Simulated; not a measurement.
**Run report: Cs3Be, single-point calculation**

System: Cs3Be (P6₃/mmc, 8 atoms in the cell).
Method: DFT, PBE, plane waves, PAW, no spin polarisation.

The structure was made by swapping elements on the sites of another compound; it need not be a known phase. Figures and captions count atoms from 1; the log counts them from 0 in places.

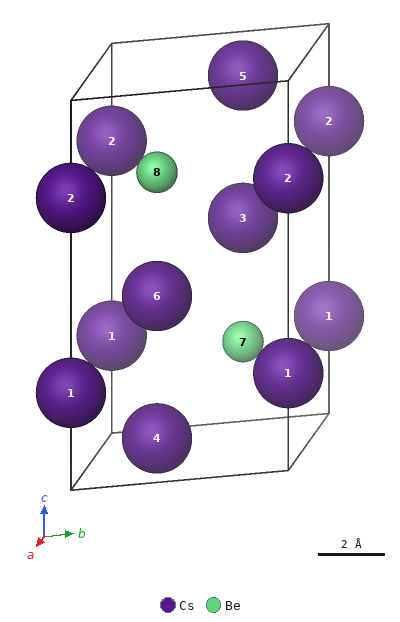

**Figure 1.** The structure as given in the input (spheres-only view of the cell of the calculation, seen slightly off an axis; atoms are numbered from 1 in the order of the input).

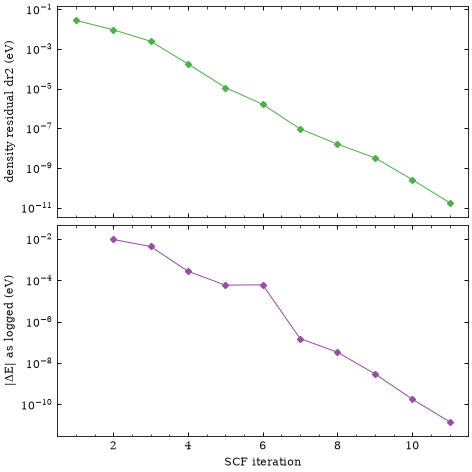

**Figure 2.** Convergence of the self-consistent field: density residual dr2 and size of the energy change against the SCF iteration. The residual falls at every step.

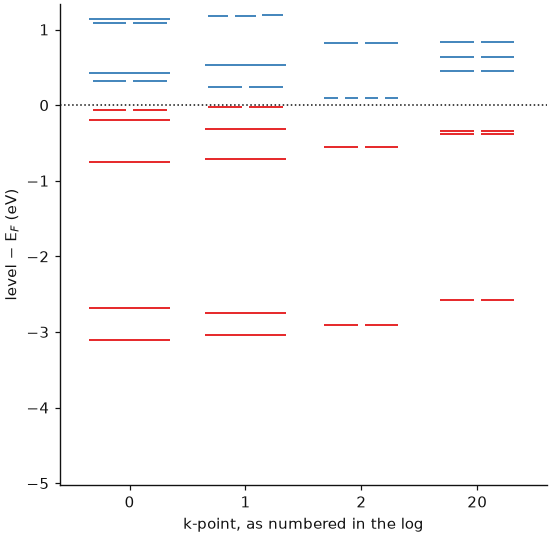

**Figure 3.** Kohn–Sham levels near the Fermi level (dotted) at the few k-points that the log prints; levels within 0.02 eV of each other stand side by side. The system is metallic on the full mesh.

The input that produced these results follows, with the program's output.

### Input file
```yaml
crystal:
  lattice:
    - [7.0986104941, 0.0, 0.0]
    - [-3.5493052471, 6.1475770194, 0.0]
    - [0.0, 0.0, 12.3718236732]
  atoms:
    - { symbol: Cs, position: [0.0, 0.0, 0.25] }
    - { symbol: Cs, position: [0.0, 0.0, 0.75] }
    - { symbol: Cs, position: [0.3333333333, 0.6666666667, 0.5673250291] }
    - { symbol: Cs, position: [0.6666666667, 0.3333333333, 0.0673250291] }
    - { symbol: Cs, position: [0.3333333333, 0.6666666667, 0.9326749709] }
    - { symbol: Cs, position: [0.6666666667, 0.3333333333, 0.4326749709] }
    - { symbol: Be, position: [0.3333333333, 0.6666666667, 0.25] }
    - { symbol: Be, position: [0.6666666667, 0.3333333333, 0.75] }
basis:
  ecutwfc: 420
kpoints:
  mp_grid: { grid: [6, 6, 4] }
hamiltonian:
  xc: pbe
scf:
  occupations: { method: gaussian, width: 0.1 }
output:
  forces: true
  eigenvalues: true
  stress: true
accuracy: high
```

Launch command:
```bash
dft run input.yaml --threads 1 --pin off --max-ram 2560MiB --backend cpu --events-out ev --progress --plain --runs-dir out
```

### What the program printed
```
Engine: dft, x86_64-unknown-linux-gnu
Pseudopotentials: kind: paw
Pseudopotential: Cs, paw, valence charge 9, recommended cutoff 420 eV (normal), Cs.paw
Pseudopotential: Be, paw, valence charge 2, recommended cutoff 420 eV (normal), Be.paw
Functional definition: PBE
  parameter kappa = 0.804
  parameter beta = 0.06672455060314922
  exchange = pbe_x(kappa = kappa, mu = beta*pi^2/3)
  correlation = pbe_c(beta = beta)
Crystal: 8 atoms, lattice volume = 539.897 Å³
Basis set: ecut = 420 eV, 10547 PW (Γ), exchange–correlation on 108×108×192 points (8 copies of the dense FFT grid, shifted against one another)
Bands: 37, of which v1, the nominal top of the filled ones, is band 29 counted from 1 (28 counted from 0)
Symmetry: 24 space group operations
Space group: P63/mmc (ITA 194), of the structure as read, at distance tolerance 8.1e-5 Å
k-points: 21 of 144
Non-local potential: Cs, projectors of the file, l = 0: 3, l = 1: 2, l = 2: 2, l = 3: 2
Non-local potential: Be, projectors of the file, l = 0: 2, l = 1: 2, l = 2: 1
PAW form: soft (Blöchl's): semilocal exchange-correlation on the pseudo side does not see the compensation charge
PAW one-centre angular grid: Cs, 194 points (default); XC on 64 Gauss nodes
PAW one-centre angular grid: Be, 110 points (default); XC on 64 Gauss nodes
Initial density: superposition of atomic densities (neutral atoms: chi_scale 0, normalization atom), corrected by the library's trained network
Initial wavefunctions: pseudopotential atomic-orbital guess
Functional: x = pbe(κ = 0.804, μ = 0.2195149727645171), c = pbe(β = 0.06672455060314922)
SCF iter   1: F=—  HF=-34204.966737 eV  |F-HF|=—  |Δ(HF+E_count)|=         —  Δρ=1.22e-3  dr2=2.74e-2  ethr=1.77e-3  ⟨swp⟩=12.2  Hψ=4438  notcnv=0
preconditioner: auto → Kerker (q_TF=auto, 1.881 Å⁻¹)  [metal: Δε(μ)=0.027 eV  Ē_g=9.282 eV  σ=0.100 eV  W_gap=0.15  n_scr=66 (ndim 8)  ℏωp=10.8 eV  f_vac=0.000  D(μ)=9.37/eV (n_scr^D=42)]
SCF iter   2: F=—  HF=-34204.976192 eV  |F-HF|=—  |Δ(HF+E_count)|=   9.45e-3  Δρ=7.59e-4  dr2=9.26e-3  ethr=4.73e-5  ⟨swp⟩=2.5  Hψ=1400  notcnv=0  defer=1
SCF iter   3: F=—  HF=-34204.980487 eV  |F-HF|=—  |Δ(HF+E_count)|=   4.30e-3  Δρ=2.90e-4  dr2=2.44e-3  ethr=1.60e-5  ⟨swp⟩=2.0  Hψ=1025  notcnv=0  defer=1
SCF iter   4: F=—  HF=-34204.980212 eV  |F-HF|=—  |Δ(HF+E_count)|=   2.75e-4  Δρ=9.23e-5  dr2=1.76e-4  ethr=4.21e-6  ⟨swp⟩=2.2  Hψ=1028  notcnv=0  defer=1
SCF iter   5: F=—  HF=-34204.980270 eV  |F-HF|=—  |Δ(HF+E_count)|=   5.83e-5  Δρ=2.56e-5  dr2=1.13e-5  ethr=3.03e-7  ⟨swp⟩=2.0  Hψ=1122  notcnv=0  defer=2
SCF iter   6: F=—  HF=-34204.980210 eV  |F-HF|=—  |Δ(HF+E_count)|=   6.05e-5  Δρ=8.21e-6  dr2=1.61e-6  ethr=1.95e-8  ⟨swp⟩=2.9  Hψ=1330  notcnv=0  defer=2
iter 7 met the thresholds in force, and the SCF goes on for the forces or the stress (scf.convergence.dr2_threshold)
SCF iter   7: F=-34204.980210 eV  HF=-34204.980210 eV  |F-HF|=1.92e-8  |Δ(HF+E_count)|=   1.53e-7  Δρ=2.44e-6  dr2=9.32e-8  ethr=1.72e-10  ⟨swp⟩=13.8  Hψ=4807  notcnv=0
SCF iter   8: F=—  HF=-34204.980210 eV  |F-HF|=—  |Δ(HF+E_count)|=   3.36e-8  Δρ=8.42e-7  dr2=1.60e-8  ethr=1.61e-10  ⟨swp⟩=2.1  Hψ=917  notcnv=0
SCF iter   9: F=—  HF=-34204.980210 eV  |F-HF|=—  |Δ(HF+E_count)|=   3.03e-9  Δρ=3.24e-7  dr2=3.25e-9  ethr=2.75e-11  ⟨swp⟩=2.0  Hψ=855  notcnv=0
SCF iter  10: F=—  HF=-34204.980210 eV  |F-HF|=—  |Δ(HF+E_count)|=  1.82e-10  Δρ=1.06e-7  dr2=2.60e-10  ethr=5.61e-12  ⟨swp⟩=2.0  Hψ=879  notcnv=0
SCF iter  11: F=-34204.980210 eV  HF=-34204.980210 eV  |F-HF|=1.46e-11  |Δ(HF+E_count)|=  1.46e-11  Δρ=3.44e-8  dr2=1.77e-11  ethr=1.00e-12  ⟨swp⟩=5.1  Hψ=2809  notcnv=0
SCF 1 converged in 11 iterations: F = -34204.980210 eV  dr2 = 1.77e-11
  greatest PAW one-centre occupation: 0.930 electrons in one spin orbital (limit 2), on the Cs atom at site 1 (counted from 0), in its partial waves of l = 0
SCF converged after 11 iterations
Free energy (F): -34204.980210 eV
Harris-Foulkes:  -34204.980210 eV  (|F-HF|=1.46e-11)
Internal energy: -34204.933244 eV  (E = F + TS)
E sigma→0 (E₀):  -34204.956727 eV
Entropy (-TS):   -0.046966 eV (-5.871 meV/atom)
Fermi energy:    3.504979 eV
--- Per-component energies (eV) ---
  E_band       = -468.231644
  E_kinetic    = 872.775927
  E_local      = -2028.234124  (includes V_loc(G=0)·N_el)
  E_nonlocal   = 193.498007
  E_hartree    = 702.232878
  E_xc         = -1072.066299
  E_vxc        = -782.867738  (∫ρ·V_xc dr)
  E_paw        = -30519.724920  (= ΣΔE_a)
  E_vpaw       = -127.869495  (= ΣTr[D̂ρ^β])
  E_aug_tail   = -0.000009  (compensation charges beyond the density's cutoff)
  E_ewald      = -2353.414703
  E_smearing   = -0.046966  (= −TS)
  E_closure    = -0.000000  (closes the sum)
  Σ components = -34204.980210   (vs F -34204.980210, Δ=0.00e0)
--- Forces (eV/Å), atoms counted from 1 ---
  atom   1  Cs    -0.00000000     0.00000000     0.00000000
  atom   2  Cs     0.00000000     0.00000000     0.00000000
  atom   3  Cs    -0.00000000     0.00000000    -0.00268589
  atom   4  Cs     0.00000000    -0.00000000    -0.00268589
  atom   5  Cs    -0.00000000     0.00000000     0.00268589
  atom   6  Cs     0.00000000    -0.00000000     0.00268589
  atom   7  Be    -0.00000000     0.00000000     0.00000000
  atom   8  Be     0.00000000    -0.00000000     0.00000000
  max |Σ_I F_I| component: 1.07e-17 eV/Å
--- Stress (GPa, compression-positive) ---
       -0.015157      -0.000000       0.000000
        0.000000      -0.015157       0.000000
        0.000000       0.000000       0.000665
  P = ⅓ Tr σ = -0.0099 GPa (-0.099 kbar)
--- Band table (eV; the first three rows and the last of 21) ---
  k-point 0: bands = ["-20.1882", "-20.1749", "-20.1422", "-20.1289", "-19.9122", "-19.9121", "-7.1630", "-7.1630", "-7.1225", "-7.1225", "-7.0778", "-7.0633", "-6.9552", "-6.9552", "-6.8937", "-6.8839", "-6.8751", "-6.8751", "-6.7902", "-6.7310", "-6.7193", "-6.7193", "-6.6803", "-6.6803", "0.4011", "0.8189", "2.7511", "3.3076", "3.4361", "3.4361", "3.8222", "3.8222", "3.9322", "4.5857", "4.5857", "4.6391", "5.1871"]
  k-point 1: bands = ["-20.1867", "-20.1775", "-20.1397", "-20.1305", "-19.9122", "-19.9121", "-7.1582", "-7.1582", "-7.1300", "-7.1300", "-7.0761", "-7.0660", "-6.9432", "-6.9432", "-6.8917", "-6.8874", "-6.8874", "-6.8843", "-6.7823", "-6.7400", "-6.7119", "-6.7119", "-6.6848", "-6.6848", "0.4589", "0.7549", "2.7945", "3.1836", "3.4802", "3.4802", "3.7462", "3.7462", "4.0333", "4.6784", "4.6784", "4.6957", "4.9495"]
  k-point 2: bands = ["-20.1825", "-20.1825", "-20.1346", "-20.1346", "-19.9122", "-19.9122", "-7.1453", "-7.1453", "-7.1453", "-7.1453", "-7.0715", "-7.0715", "-6.9154", "-6.9154", "-6.9154", "-6.9154", "-6.8872", "-6.8872", "-6.7616", "-6.7616", "-6.6970", "-6.6970", "-6.6970", "-6.6970", "0.6036", "0.6036", "2.9518", "2.9518", "3.5992", "3.5992", "3.5992", "3.5992", "4.3261", "4.3261", "4.8930", "4.8930", "4.8930"]
  k-point 20: bands = ["-20.1641", "-20.1641", "-20.1519", "-20.1519", "-19.9133", "-19.9133", "-7.1983", "-7.1983", "-7.1503", "-7.1503", "-7.1216", "-7.1216", "-6.9568", "-6.9568", "-6.8779", "-6.8779", "-6.8277", "-6.8277", "-6.7286", "-6.7286", "-6.7015", "-6.7015", "-6.6845", "-6.6845", "0.9241", "0.9241", "3.1203", "3.1203", "3.1644", "3.1644", "3.9613", "3.9613", "4.1451", "4.1451", "4.3432", "4.3432", "5.4400"]
```

### Key numbers

```csv
quantity,value
outcome,converged
space group (tolerance 0.01 Å),P6₃/mmc (194)
electrons treated,58
free energy,−34204.9802 eV
Fermi energy,3.505 eV
gap on the k-point mesh,none (metallic)
pressure,−0.01 GPa
largest force (length of the vector),0.003 eV/Å
hardware,"1 thread of Intel Xeon (Granite Rapids), 176 GiB of memory available, shared host"
wall time,38 s
peak memory,0.87 GiB
```

### Remarks

Settings chosen away from the usual ones: accuracy set to high.
